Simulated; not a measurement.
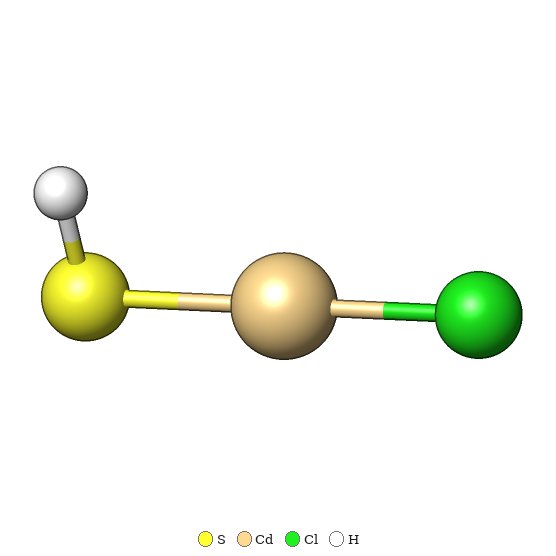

Computed geometry: PBE-D4/def2-SVP optimisation. No frequency run is at hand to confirm it as a minimum. Method: RKS PBE-D4/def2-SVP, core potentials on Cd.

Predict the main results.

The species is CdClHS (`[SH][Cd][Cl]`).
- dipole moment: 1.39 D

Timing: the run behind this (4 atoms in its input) took 13 s on 4 threads (processor not recorded). The program was a development build.
